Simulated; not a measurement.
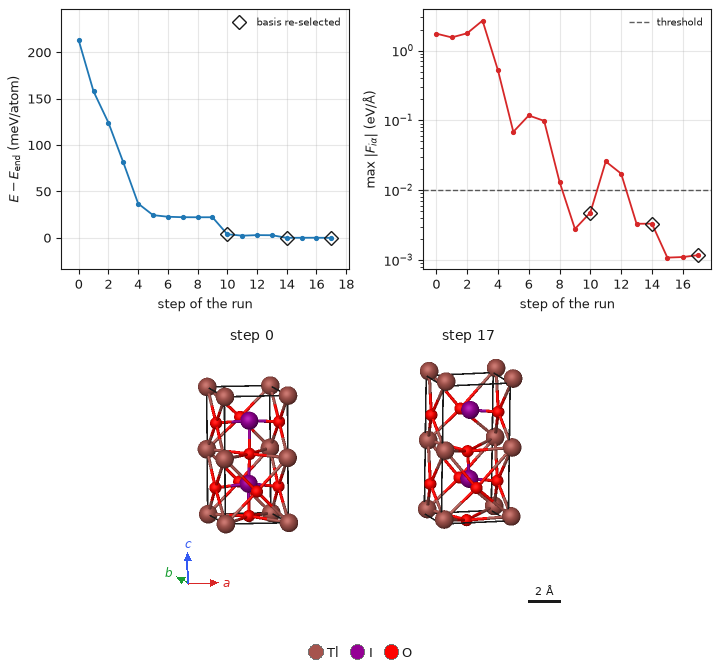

First and last geometry of a relaxation of solid TlIO3 (built on the KZnF3-221 type type), with the history of the run. A ball-and-stick model of the cell of the calculation, seen slightly off an axis.

Case: shaken.

All numbers below come from DFT, PBEsol, plane waves, PAW. Set-up: plane-wave cutoff 420 eV; k-point mesh 4 × 4 × 2; occupations fermi dirac; smearing width 0.05 eV; no spin polarisation; cell and atoms relaxed; force threshold 0.01 eV/Å; at most 120 steps.

### Read the history and describe the run.

It converged. The energy falls by 213 meV per atom in 14 accepted moves (17 points after the start). The largest force component goes from 1.7 to 0.0012 eV/Å. Pressure: 4.69 GPa at the start and 0.01 GPa at the end. The SCF was repeated 3 times at an unchanged geometry on a basis and grid sized afresh for the cell, which shifted the energy by 18.4 meV per atom at most. The atom that moves furthest relative to the cell is a Tl atom (0.40 Å along [2 2 1]). Largest moves by element: Tl 0.40 Å, O 0.36 Å, I 0.18 Å. The drawn cell changes as follows: a 4.173 → 4.462 Å (+6.9 %), b 4.228 → 4.463 Å (+5.5 %), c 8.240 → 8.924 Å (+8.3 %), α 88.4° → 88.6°, β 91.1° → 88.6°, γ 91.4° → 88.6°; the volume changes by +22.2 %. Some distances before and after: O–Tl 2.812 → 3.546 Å, O–Tl 2.881 → 3.547 Å, O–Tl 2.921 → 3.548 Å, O–Tl 2.959 → 3.548 Å. Among the angles between lasting bonds that change: O–I–O 87.6° → 99.7°, O–I–O 92.7° → 99.7°, O–I–O 94.1° → 99.7°. The space group (tolerance 0.01 Å) goes from P1 (No. 1) to R3m (No. 160).

Cost: the PBEsol relaxation behind this (10 atoms in its input) took 3.9 min of wall time on 2 threads of Intel Xeon at 2.5 GHz (Skylake/Cascade Lake), with a peak memory of 0.53 GiB. Command: `dft run input.yaml --threads 2 --pin off --max-ram 2211MiB --backend cpu --events-out ev --progress --plain --runs-dir out`. The host was shared with other jobs. The program was a development build.
